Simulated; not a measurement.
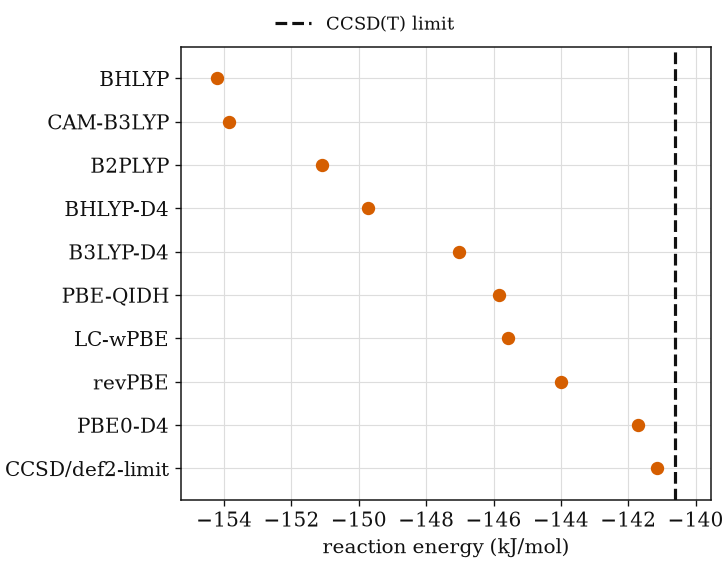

Electronic reaction energy of CH₉BOSi₂ (CBO[SiH2][SiH3]) + H₂O (O) → BSi₂H₇O₂ (OBO[SiH2][SiH3]) + CH₄ (C) (SMILES in brackets) at several levels (functionals in def2-TZVPP unless a basis is named), isolated molecules at PBE0-D4 triple-zeta geometries, minima by their frequencies, no zero-point or thermal terms. The line is frozen-core CCSD(T) at the basis limit (MP2 extrapolated from triple and quadruple zeta, plus CCSD(T) less MP2 in a smaller set). B2PLYP and PBE-QIDH hold a correlation term that converges slowly with the basis, so part of the distance to the limit is basis error. No dispersion term is added to BHLYP, CAM-B3LYP, B2PLYP, PBE-QIDH, LC-wPBE and revPBE. The limit lies 4.9 kJ/mol from CCSD(T)/def2-TZVPP, so the line itself is uncertain by a part of that.

What range do the values span, the line included?

From −154.2 kJ/mol (BHLYP) to −140.6 kJ/mol (CCSD(T) limit).

What do zero-point energy and temperature add?

Zero-point change 6.2 kJ/mol; at 298.15 K and 1 bar the CCSD(T) limit plus thermal terms gives an enthalpy of reaction of −136.7 and a free energy of −129.7 kJ/mol (harmonic PBE0-D4 modes, ideal gas).

Caveats: one conformer of each flexible molecule.
